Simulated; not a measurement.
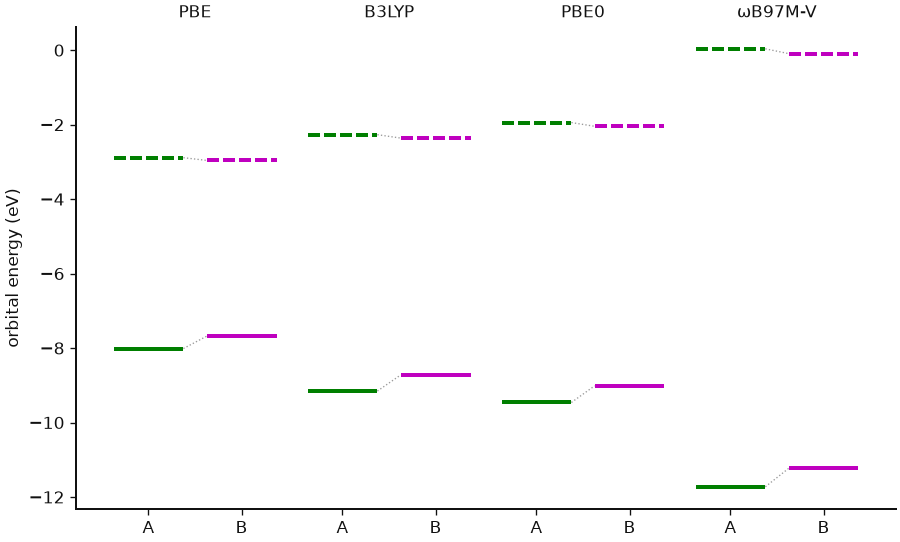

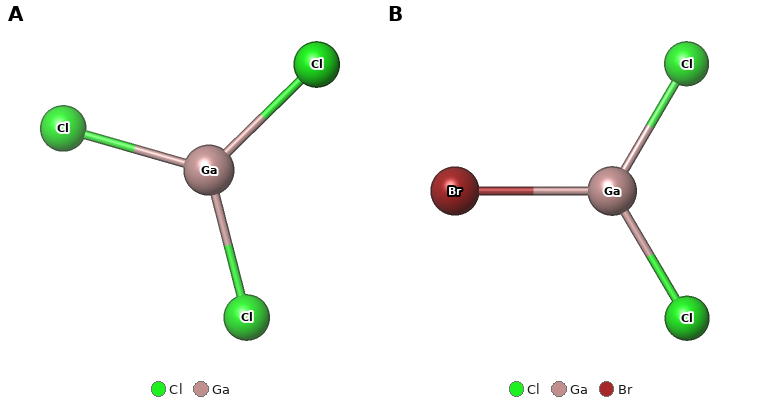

One change: A, GaCl₃ (SMILES [Cl][Ga]([Cl])[Cl]), becomes B, GaBrCl₂ (SMILES [Cl][Ga]([Cl])[Br]). Cl on Ga is replaced by Br. HOMO (solid) and LUMO (dashed) computed in def2-TZVPP at PBE0-D4/def2-TZVP geometries, both minima by their frequencies, gas phase. Empty levels above zero depend strongly on the basis.

What does the change do to HOMO and LUMO?

PBE: the HOMO rises by 0.33 eV, the LUMO falls by 0.07 eV, and the separation goes from 5.13 to 4.72 eV. B3LYP: the HOMO rises by 0.43 eV, the LUMO falls by 0.09 eV, and the separation goes from 6.89 to 6.36 eV. PBE0: the HOMO rises by 0.45 eV, the LUMO falls by 0.10 eV, and the separation goes from 7.52 to 6.97 eV. ωB97M-V: the HOMO rises by 0.49 eV, the LUMO falls by 0.13 eV, and the separation goes from 11.76 to 11.14 eV.

Do the functionals agree on the effect?

They agree on the direction for both levels; the HOMO shift lies between 0.33 and 0.49 eV and the LUMO shift between −0.13 and −0.07 eV, while the separations themselves differ by up to 6.6 eV between functionals.
